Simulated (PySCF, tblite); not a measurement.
**C7H15BN2: geometry, infrared bands and NMR shifts**

Wanted: the infrared bands and NMR shifts of C7H15BN2 (`C=CCNB(N)C1CCC1`), by calculation.

Computed with tblite 0.8.0 and PySCF 2.14.0, with density-fitted response routines of our own, on a single molecule in the gas phase. Atoms count from 0, in the outputs and in this text.

## (1) The starting structure

25 atoms, charge 0, multiplicity 1; geometry from: force field or distance geometry start.

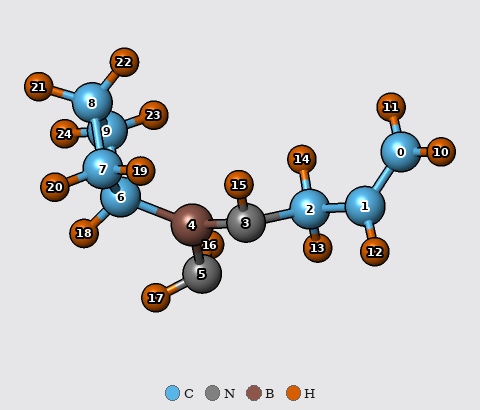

The starting geometry (carbon blue, nitrogen grey, boron brown, hydrogen orange), atoms numbered.

## (2) Geometry optimisation with GFN2-xTB

The job: settings as JSON, then the geometry in Å.

```
{"job": {"kind": "relax", "xc": "GFN2-xTB", "basis": "xTB"}, "charge": 0, "multiplicity": 1}
C      4.049900     0.084600     0.238100
C      3.149400    -0.781200     0.692900
C      1.872100    -0.991300    -0.006700
N      0.699400    -0.674200     0.822600
B     -0.566800    -0.919800     0.023400
N     -0.738700    -2.323500    -0.554700
C     -1.853200    -0.020500     0.078100
C     -1.862400     1.132600     1.034600
C     -1.989000     2.078800    -0.128100
C     -2.035100     0.935600    -1.082700
H      4.974300     0.209300     0.783400
H      3.885300     0.682900    -0.651100
H      3.311700    -1.381400     1.610100
H      1.762900    -2.044700    -0.336100
H      1.777400    -0.282700    -0.881700
H      0.807000     0.332900     1.091200
H     -0.665600    -2.206100    -1.598800
H     -1.741300    -2.586000    -0.330000
H     -2.764800    -0.685700     0.119900
H     -0.975100     1.264600     1.682900
H     -2.779900     1.209000     1.692700
H     -2.988900     2.609900    -0.150000
H     -1.160900     2.812800    -0.237700
H     -1.165400     0.793200    -1.760400
H     -3.013200     0.774700    -1.585200
```

On the command line:

```sh
$ OMP_NUM_THREADS=1 python probes_run.py task.json out
```

The driver reads the jobs from task.json and runs them one after another.

The program printed:

```text
step      E/eV     max force
  0    -806.55550    3.023
  1    -807.11665    1.967
  2    -807.33276    1.297
  3    -807.47968    1.179
  4    -807.55984    0.785
  5    -807.61391    0.686
  6    -807.67450    0.814
  7    -807.72476    0.799
  8    -807.76636    0.500
  9    -807.80463    0.487
 10    -807.84450    0.543
 11    -807.88862    0.772
 12    -807.93579    0.617
 13    -807.97415    0.478
 14    -808.00792    0.412
 15    -808.04828    0.575
 16    -808.09141    0.632
 17    -808.11400    1.215
 18    -808.15951    0.523
 19    -808.19578    0.383
 20    -808.24291    0.630
 21    -808.25948    0.249
 22    -808.27887    0.246
 23    -808.29672    0.234
 24    -808.30699    0.195
 25    -808.31871    0.190
 26    -808.32568    0.306
 27    -808.33193    0.321
 28    -808.33771    0.186
 29    -808.34423    0.179
 30    -808.34942    0.162
 31    -808.35632    0.171
 32    -808.36252    0.196
 33    -808.36772    0.157
 34    -808.37217    0.152
 35    -808.37602    0.132
 36    -808.37896    0.226
 37    -808.38115    0.163
 38    -808.38341    0.113
 39    -808.38640    0.151
 40    -808.39032    0.160
 41    -808.39465    0.137
 42    -808.39849    0.123
 43    -808.40235    0.142
 44    -808.40651    0.174
 45    -808.41014    0.135
 46    -808.41265    0.094
 47    -808.41452    0.092
 48    -808.41647    0.096
 49    -808.41836    0.094
 50    -808.41986    0.170
 51    -808.42119    0.087
 52    -808.42272    0.086
 53    -808.42483    0.105
 54    -808.42664    0.113
 55    -808.42874    0.096
 56    -808.43084    0.096
 57    -808.43327    0.094
 58    -808.43586    0.109
 59    -808.43859    0.135
 60    -808.44129    0.121
 61    -808.44383    0.134
 62    -808.44631    0.103
 63    -808.44902    0.111
 64    -808.45231    0.141
 65    -808.45554    0.110
 66    -808.45795    0.105
 67    -808.45971    0.114
 68    -808.46099    0.108
 69    -808.46196    0.062
 70    -808.46304    0.065
 71    -808.46398    0.053
 72    -808.46475    0.059
 73    -808.46556    0.053
 74    -808.46618    0.052
 75    -808.46663    0.048
 76    -808.46699    0.039
 77    -808.46747    0.049
 78    -808.46799    0.050
 79    -808.46850    0.048
 80    -808.46891    0.044
 81    -808.46925    0.043
 82    -808.46955    0.042
 83    -808.46985    0.037
 84    -808.47011    0.034
 85    -808.47035    0.032
 86    -808.47063    0.042
 87    -808.47100    0.047
 88    -808.47147    0.062
 89    -808.47199    0.065
 90    -808.47250    0.056
 91    -808.47298    0.076
 92    -808.47350    0.062
 93    -808.47402    0.045
 94    -808.47448    0.039
 95    -808.47482    0.043
 96    -808.47512    0.050
 97    -808.47541    0.035
 98    -808.47568    0.046
 99    -808.47588    0.050
100    -808.47606    0.042
101    -808.47627    0.033
102    -808.47659    0.042
103    -808.47697    0.050
104    -808.47742    0.061
105    -808.47793    0.061
106    -808.47852    0.051
107    -808.47917    0.062
108    -808.47975    0.076
109    -808.48021    0.089
110    -808.48060    0.065
111    -808.48090    0.090
112    -808.48120    0.034
113    -808.48146    0.032
114    -808.48175    0.043
115    -808.48198    0.043
116    -808.48229    0.041
117    -808.48256    0.071
118    -808.48283    0.038
119    -808.48310    0.030
120    -808.48339    0.034
121    -808.48370    0.038
122    -808.48406    0.048
123    -808.48446    0.051
124    -808.48489    0.045
125    -808.48528    0.035
126    -808.48557    0.035
127    -808.48582    0.039
128    -808.48609    0.041
129    -808.48640    0.041
130    -808.48679    0.041
131    -808.48726    0.048
132    -808.48783    0.053
133    -808.48853    0.057
134    -808.48930    0.069
135    -808.48996    0.067
136    -808.49081    0.065
137    -808.49186    0.046
138    -808.49233    0.054
139    -808.49265    0.035
140    -808.49288    0.034
141    -808.49311    0.032
142    -808.49329    0.031
143    -808.49342    0.019
144    -808.49349    0.038
145    -808.49355    0.016
146    -808.49364    0.016
147    -808.49369    0.024
148    -808.49374    0.034
149    -808.49379    0.025
150    -808.49387    0.022
151    -808.49397    0.024
152    -808.49407    0.019
153    -808.49415    0.020
154    -808.49422    0.016
155    -808.49428    0.020
156    -808.49434    0.017
157    -808.49440    0.016
158    -808.49445    0.012
159    -808.49449    0.011
160    -808.49452    0.011
161    -808.49455    0.012
162    -808.49458    0.010
163    -808.49461    0.012
164    -808.49463    0.012
165    -808.49464    0.007
```

Hardware: 1 thread of Arm Neoverse N1, shared host.

Along the way: (not every step is listed)

| step | energy from step 0 (eV) | largest force (eV/Å) |
| --- | --- | --- |
| 0 | 0.0000 | 3.0229 |
| 1 | -0.5611 | 1.9666 |
| 2 | -0.7773 | 1.2967 |
| 3 | -0.9242 | 1.1793 |
| 4 | -1.0043 | 0.7846 |
| 5 | -1.0584 | 0.6860 |
| 6 | -1.1190 | 0.8144 |
| 7 | -1.1693 | 0.7989 |
| 8 | -1.2109 | 0.4997 |
| 23 | -1.7412 | 0.2338 |
| 38 | -1.8279 | 0.1134 |
| 53 | -1.8693 | 0.1053 |
| 68 | -1.9055 | 0.1077 |
| 83 | -1.9143 | 0.0373 |
| 98 | -1.9202 | 0.0457 |
| 113 | -1.9260 | 0.0321 |
| 128 | -1.9306 | 0.0407 |
| 143 | -1.9379 | 0.0188 |
| 158 | -1.9389 | 0.0122 |
| 160 | -1.9390 | 0.0108 |
| 161 | -1.9390 | 0.0117 |
| 162 | -1.9391 | 0.0105 |
| 163 | -1.9391 | 0.0124 |
| 164 | -1.9391 | 0.0118 |
| 165 | -1.9391 | 0.0073 |

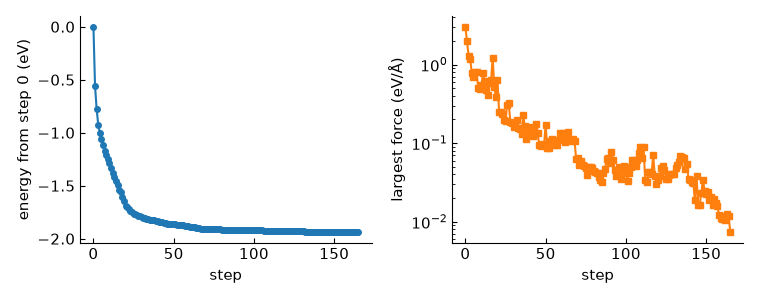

Energy and largest force along the relaxation.

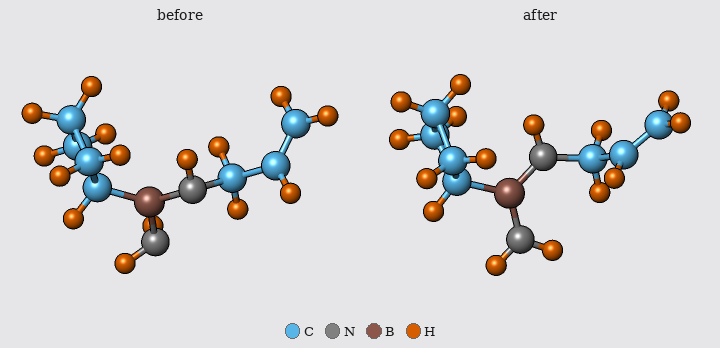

The geometry before (left) and after (right).

Distances of close pairs at the start and the end, largest changes first:

| bond | before (Å) | after (Å) | change (Å) |
| --- | --- | --- | --- |
| B4–N5 | 1.528 | 1.404 | -0.124 |
| N3–B4 | 1.517 | 1.405 | -0.113 |
| N5–H17 | 1.060 | 1.003 | -0.058 |
| C6–C7 | 1.498 | 1.550 | +0.051 |
| N5–H16 | 1.053 | 1.004 | -0.049 |
| C8–C9 | 1.490 | 1.535 | +0.044 |
| C8–H21 | 1.132 | 1.089 | -0.043 |
| C7–H20 | 1.132 | 1.089 | -0.043 |

The next job starts from the end point, and lists it.

## (3) Harmonic vibrations with GFN2-xTB

The job: settings as JSON, then the geometry in Å.

```
{"job": {"kind": "ir", "xc": "GFN2-xTB", "basis": "xTB"}, "charge": 0, "multiplicity": 1}
C      4.005156    -0.065437     0.553004
C      2.794768    -0.588539     0.600766
C      1.928989    -0.847744    -0.600301
N      0.604943    -0.293053    -0.433696
B     -0.615441    -0.948332    -0.200167
N     -0.709957    -2.347383    -0.131582
C     -1.933350    -0.062786    -0.005112
C     -1.879922     0.966201     1.152201
C     -1.948776     2.117540     0.140640
C     -2.136306     1.106910    -0.998802
H      4.590442     0.109202     1.439950
H      4.469518     0.200724    -0.383182
H      2.337539    -0.845976     1.547252
H      1.835218    -1.928473    -0.745159
H      2.407681    -0.429605    -1.495906
H      0.616561     0.714247    -0.409640
H      0.067143    -2.977365    -0.220198
H     -1.582040    -2.822402     0.008581
H     -2.820851    -0.696077     0.060449
H     -0.972304     0.934482     1.753152
H     -2.738314     0.920363     1.820546
H     -2.777571     2.809436     0.285321
H     -1.029051     2.697327     0.071067
H     -1.396589     1.165579    -1.795754
H     -3.128422     1.135306    -1.446909
```

The program printed:

```text
mode    cm-1     km/mol
  1      18.9      0.06
  2      33.2      0.37
  3      42.6      0.03
  4      55.0      0.12
  5      76.6      0.05
  6     153.4      0.14
  7     192.0      0.03
  8     245.6      0.21
  9     324.7      0.31
 10     339.6      1.05
 11     407.2    117.00
 12     416.3     40.67
 13     467.5     12.92
 14     497.6      3.64
 15     542.0      5.91
 16     592.9    136.01
 17     626.1      1.85
 18     685.8      1.97
 19     757.7      4.02
 20     811.5      0.55
 21     820.2      0.27
 22     839.8     15.71
 23     895.5     11.93
 24     919.8      7.67
 25     962.4     16.26
 26    1003.4      0.29
 27    1008.8     11.43
 28    1023.2      2.15
 29    1024.8     18.90
 30    1045.1      1.72
 31    1064.4      0.34
 32    1094.8      0.07
 33    1113.3      3.72
 34    1120.7      0.61
 35    1182.5      8.49
 36    1190.8      0.52
 37    1192.1      0.09
 38    1223.3     83.97
 39    1240.8      0.35
 40    1248.6      0.13
 41    1262.6     16.57
 42    1263.4      0.02
 43    1266.1      0.14
 44    1284.1     27.96
 45    1314.4      7.55
 46    1380.0    132.16
 47    1415.6      3.30
 48    1449.5    220.12
 49    1465.5    106.38
 50    1481.7      2.66
 51    1485.4      0.95
 52    1504.2      0.61
 53    1545.2    154.06
 54    1714.5     11.40
 55    2889.3     66.43
 56    2942.5     36.17
 57    2949.4     50.18
 58    2973.8      6.22
 59    2985.6      1.27
 60    2997.3     39.22
 61    3001.2    153.36
 62    3002.9    115.71
 63    3005.8     65.08
 64    3060.0     30.73
 65    3093.3     28.32
 66    3119.9     55.46
 67    3471.3      1.82
 68    3511.7      4.03
 69    3558.5      2.67
```

Hardware: 1 thread of Arm Neoverse N1, shared host.

Which atoms move in the most intense modes:

| cm⁻¹ | km/mol | atoms |
| --- | --- | --- |
| 407 | 117.0 | H17 43 %, H16 19 %, N5 16 % |
| 593 | 136.0 | H15 71 %, N3 14 % |
| 1380 | 132.2 | B4 34 %, H15 32 % |
| 1450 | 220.1 | N3 25 %, B4 21 %, H13 16 %, H15 12 % |
| 1466 | 106.4 | H14 37 %, H13 29 %, B4 13 %, N3 10 % |
| 1545 | 154.1 | H16 39 %, H17 38 %, N5 16 % |
| 3001 | 153.4 | H22 40 %, H19 24 %, H23 12 % |
| 3003 | 115.7 | H23 31 %, H20 28 %, H24 19 %, H19 16 % |

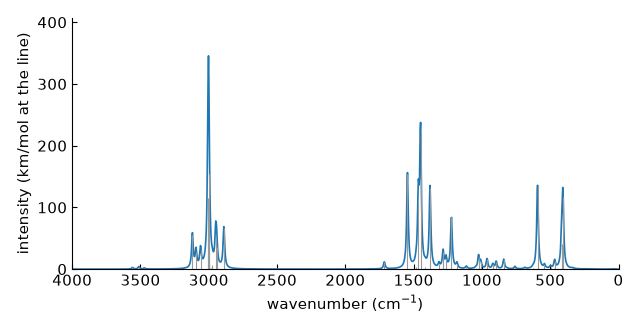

The infrared spectrum from these modes, unscaled. Lines are broadened to a width of 14 cm⁻¹ (Lorentzian).

## (4) Shielding tensors: PBE0/pcSseg-1

Settings changed since step 3:

```diff
@@ -1,2 +1,2 @@
-{"job": {"kind": "ir", "xc": "GFN2-xTB", "basis": "xTB"}, "charge": 0, "multiplicity": 1}
+{"job": {"kind": "nmr", "xc": "PBE0", "basis": "pcSseg-1"}, "charge": 0, "multiplicity": 1}
 C      4.005156    -0.065437     0.553004
```

Level: GIAO PBE0/pcSseg-1 NMR shielding, non-relativistic, gas phase.

The program printed:

```text
coarse grid: 20112 points
cycle   1  E = -409.4636339462  dE =  1.264e+00  |g| = 6.054e-01  |ddm| = 4.390e+00
cycle   2  E = -409.4435105358  dE =  2.012e-02  |g| = 6.953e-01  |ddm| = 1.137e+00
cycle   3  E = -409.5579775917  dE = -1.145e-01  |g| = 6.050e-02  |ddm| = 6.362e-01
cycle   4  E = -409.5586703396  dE = -6.927e-04  |g| = 2.234e-02  |ddm| = 6.483e-02
cycle   5  E = -409.5587867492  dE = -1.164e-04  |g| = 5.413e-03  |ddm| = 2.084e-02
cycle   6  E = -409.5587927822  dE = -6.033e-06  |g| = 1.741e-03  |ddm| = 5.097e-03
final grid: 192232 points
cycle   7  E = -409.6150517489  dE = -6.348e-05  |g| = 1.193e-02  |ddm| = 4.021e-02
cycle   8  E = -409.6150388127  dE =  1.294e-05  |g| = 1.425e-02  |ddm| = 2.066e-02
cycle   9  E = -409.6150865202  dE = -4.771e-05  |g| = 8.541e-04  |ddm| = 1.104e-02
cycle  10  E = -409.6150866809  dE = -1.606e-07  |g| = 2.486e-04  |ddm| = 8.475e-04
cycle  11  E = -409.6150866945  dE = -1.364e-08  |g| = 7.744e-05  |ddm| = 2.213e-04
cycle  12  E = -409.6150866956  dE = -1.132e-09  |g| = 3.092e-05  |ddm| = 7.816e-05
cycle  13  E = -409.6150866959  dE = -2.076e-10  |g| = 4.257e-06  |ddm| = 2.491e-05
converged SCF energy = -409.6150866959

GIAO shielding tensors (ppm)
atom      isotropic    diamagn.    paramagn.     s11        s22        s33       span
  0 C       67.305     251.562    -184.257    -44.594     84.650    161.859    206.452
  1 C       36.012     256.425    -220.414    -85.505     47.682    145.858    231.363
  2 C      136.585     241.299    -104.714    111.509    142.033    156.212     44.703
  3 N      183.267     325.641    -142.375    132.886    196.239    220.676     87.790
  4 B       72.024     193.787    -121.763     52.731     53.943    109.397     56.665
  5 N      204.243     317.355    -113.112    158.291    213.049    241.389     83.098
  6 C      163.867     252.341     -88.474    155.420    163.924    172.258     16.838
  7 C      162.665     249.213     -86.547    150.964    155.673    181.360     30.396
  8 C      166.213     252.937     -86.724    154.234    163.810    180.595     26.361
  9 C      163.158     250.625     -87.468    152.069    156.424    180.979     28.910
 10 H       26.466      27.701      -1.235     23.351     25.504     30.542      7.191
 11 H       26.334      29.670      -3.336     22.817     25.849     30.336      7.519
 12 H       25.590      32.333      -6.744     22.158     25.086     29.526      7.368
 13 H       27.973      30.813      -2.840     23.205     29.802     30.914      7.709
 14 H       28.205      30.630      -2.424     23.275     27.681     33.659     10.384
 15 H       29.201      38.243      -9.042     21.307     30.952     35.344     14.037
 16 H       29.536      32.699      -3.162     22.198     28.447     37.964     15.765
 17 H       29.378      31.944      -2.566     22.832     27.451     37.851     15.019
 18 H       30.027      34.058      -4.032     26.039     29.822     34.219      8.179
 19 H       29.829      32.921      -3.092     26.172     29.275     34.039      7.868
 20 H       29.373      31.166      -1.792     26.303     26.915     34.901      8.597
 21 H       29.549      29.965      -0.416     26.305     26.414     35.928      9.623
 22 H       29.743      32.251      -2.508     26.602     28.254     34.371      7.769
 23 H       29.781      32.375      -2.594     26.107     29.321     33.915      7.808
 24 H       29.402      30.864      -1.462     26.325     26.805     35.075      8.750
```

Run time: 1.9 min. Hardware: 1 thread of Arm Neoverse N1, shared host; peak memory 1.1 GiB.

The references, computed at this level on geometries of the same kind, shield at (ppm): 1H TMS 31.72, 13C TMS 186.9, 15N NH3 267.7, 11B BF3·OEt2 100.1. Their shielding less the atom's gives the shift. The references are single molecules in the gas phase, so shifts against H2O, NH3, PH3, H3PO4 or CFCl3 are not on the usual liquid scales and can be off by tens of ppm. Atoms listed in one row are averaged.

| atoms | environment | σ (ppm) | δ (ppm) | δ scaled to CDCl3 |
| --- | --- | --- | --- | --- |
| C1 | alkene CH | 36.0 | 150.9 | 145.4 |
| C0 | terminal =CH2 carbon | 67.3 | 119.6 | 114.8 |
| C2 | allylic sp3 CH2 bonded to N | 136.6 | 50.3 | 47.2 |
| C7, C9 | sp3 CH2 in a ring | 162.9 | 24.0 | 21.5 |
| C6 | sp3 CH bonded to B | 163.9 | 23.1 | 20.6 |
| C8 | sp3 CH2 in a ring | 166.2 | 20.7 | 18.3 |
| H12 | hydrogen on an alkene CH | 25.59 | 6.13 | 5.88 |
| H11 | hydrogen on a terminal =CH2 carbon | 26.33 | 5.38 | 5.18 |
| H10 | hydrogen on a terminal =CH2 carbon | 26.47 | 5.25 | 5.06 |
| H13, H14 | hydrogen on an allylic sp3 CH2 bonded to N | 28.09 | 3.63 | 3.53 |
| H15 | hydrogen on a nitrogen bonded to C, B | 29.20 | 2.52 | – |
| H20, H24 | hydrogen on an sp3 CH2 in a ring | 29.39 | 2.33 | 2.30 |
| H16, H17 | hydrogen on a nitrogen bonded to B | 29.46 | 2.26 | – |
| H21 | hydrogen on an sp3 CH2 in a ring | 29.55 | 2.17 | 2.15 |
| H22 | hydrogen on an sp3 CH2 in a ring | 29.74 | 1.97 | 1.97 |
| H19, H23 | hydrogen on an sp3 CH2 in a ring | 29.80 | 1.91 | 1.91 |
| H18 | hydrogen on an sp3 CH bonded to B | 30.03 | 1.69 | 1.70 |
| N3 | nitrogen bonded to C, B, H | 183.3 | 84.5 | – |
| N5 | nitrogen bonded to B, 2 H | 204.2 | 63.5 | – |
| B4 | boron bonded to C, 2 N | 72.0 | 28.0 | – |

The scaled column applies a straight-line fit of computed shieldings to shifts measured in CDCl3 (root-mean-square error 0.16 ppm for H, 1.9 ppm for C).

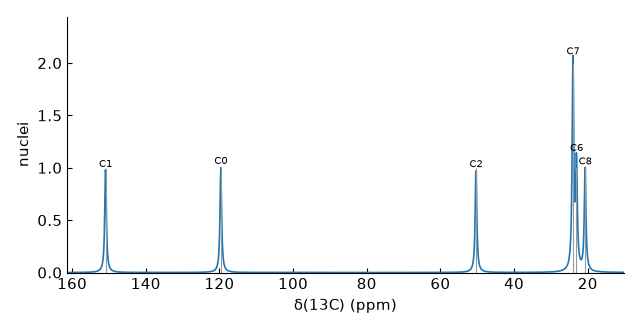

13C lines at the computed shifts, without couplings. Lines are broadened to a width of 0.52 ppm (Lorentzian).

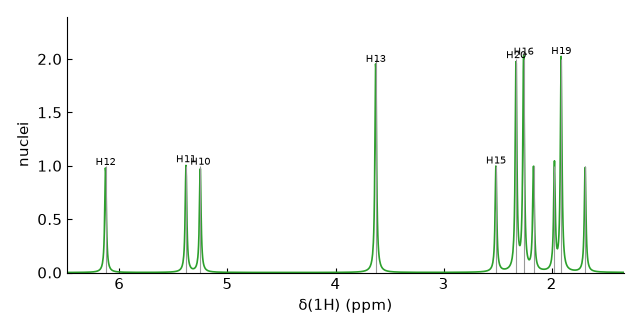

1H lines at the computed shifts, without couplings. Lines are broadened to a width of 0.02 ppm (Lorentzian).

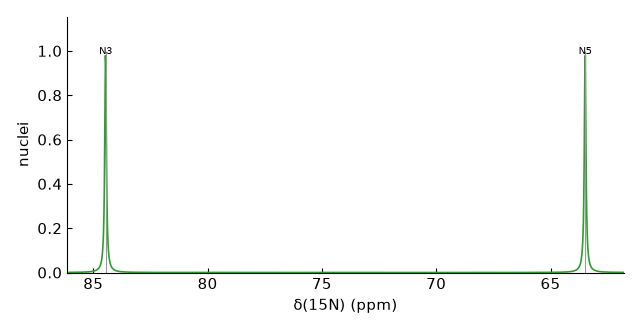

15N lines at the computed shifts, without couplings. Lines are broadened to a width of 0.08 ppm (Lorentzian).

Charges from the same density, by scheme (e):

| atoms | Mulliken | IAO | Hirshfeld | ESP fit |
| --- | --- | --- | --- | --- |
| C0 | -0.15 | -0.33 | -0.11 | -0.52 |
| C1 | -0.26 | -0.14 | -0.04 | -0.11 |
| C2 | 0.03 | -0.14 | -0.02 | 0.04 |
| N3 | -0.56 | -0.42 | -0.19 | -0.53 |
| B4 | 0.61 | 0.27 | 0.16 | 0.37 |
| N5 | -0.47 | -0.58 | -0.26 | -0.99 |
| C6 | -0.49 | -0.25 | -0.10 | -0.01 |
| C7, C9 | -0.18 | -0.26 | -0.07 | -0.13 |
| C8 | -0.24 | -0.27 | -0.07 | -0.07 |

ESP fit charges:

C0 -0.52; C1 -0.11; C2 0.04; N3 -0.53; B4 0.37; N5 -0.99; C6 -0.01; C7 -0.14; C8 -0.07; C9 -0.13; H10 0.20; H11 0.21; H12 0.15; H13 0.08; H14 0.07; H15 0.36; H16 0.41; H17 0.37; H18 0.03; H19 0.02; H20 0.06; H21 0.05; H22 0.02; H23 0.00; H24 0.06

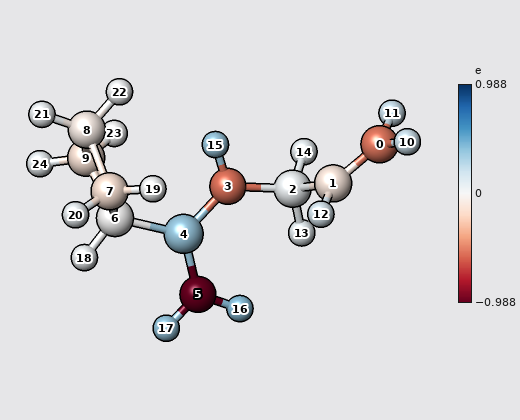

ESP fit charges, as colours on the atoms.

Mayer bond orders: C0–C1 1.97, C1–C2 1.02, C2–N3 0.97, N3–B4 1.14, B4–N5 1.25, B4–C6 0.86, C6–C7 1.03, C7–C8 1.06, C8–C9 1.06, C9–C6 1.03.

Ring of atoms C6, C7, C8, C9: NICS(0) 2.8, NICS(1) 1.0, NICS(1)zz 3.5 ppm (means of both faces).

## (5) Outcome

```
                                                               quantity                                                                 value
                              strongest single infrared mode (GFN2-xTB)                                                 1450 cm⁻¹, 220 km/mol
                                           zero-point energy (GFN2-xTB)                                                        135.7 kcal/mol
13C shifts against TMS (PBE0/pcSseg-1, means over atoms taken as alike)                              150.9, 119.6, 50.3, 24.0, 23.1, 20.7 ppm
 1H shifts against TMS (PBE0/pcSseg-1, means over atoms taken as alike)  6.13, 5.38, 5.25, 3.63, 2.52, 2.33, 2.26, 2.17, 1.97, 1.91, 1.69 ppm
                                 15N shifts against NH3 (PBE0/pcSseg-1)                                                        84.5, 63.5 ppm
                            11B shifts against BF3·OEt2 (PBE0/pcSseg-1)                                                              28.0 ppm
```

Over 165 steps the energy fell by 1.939 eV; of the close pairs, B4–N5 changed most, 1.528 to 1.404 Å. All 69 modes are real, so the xTB geometry is a minimum. The strongest single mode, at 1450 cm⁻¹, is spread over several atoms, N3, B4, H13, H15 among them. Unscaled tight-binding wavenumbers are off by several per cent, some by more. Its intensities can rank the bands wrongly. At PBE0/pcSseg-1: Shielding is most anisotropic at C1 (span 231 ppm, paramagnetic term -220 ppm).
